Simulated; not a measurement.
# Na on the Ag(100) surface

Na atoms on one face of an Ag(100) slab of four planes, one for every nine atoms of the outermost plane. The atoms were relaxed with PBEsol. Deeper planes are drawn paler.

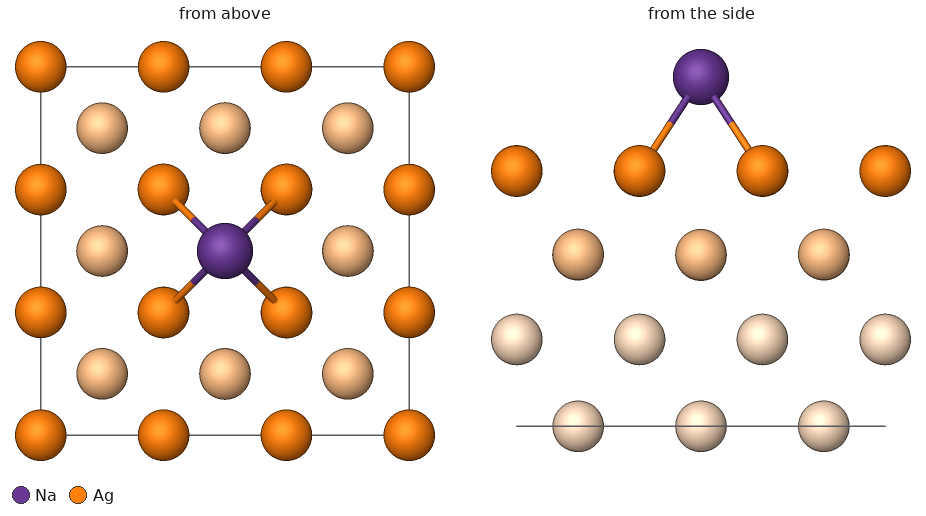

Each Na sits in a hollow between four atoms, 2.21 Å above the outermost plane of Ag, with Na–Ag distances of 3.02 Å. Whether another site would be lower in energy isn't told by this run.

Cost of the run (relaxation of atoms, PBEsol, NaAg36, 37 atoms, k-mesh 4×4×1, cutoff 420 eV): 14 min of wall time on 4 threads of Arm Neoverse V1, shared host.
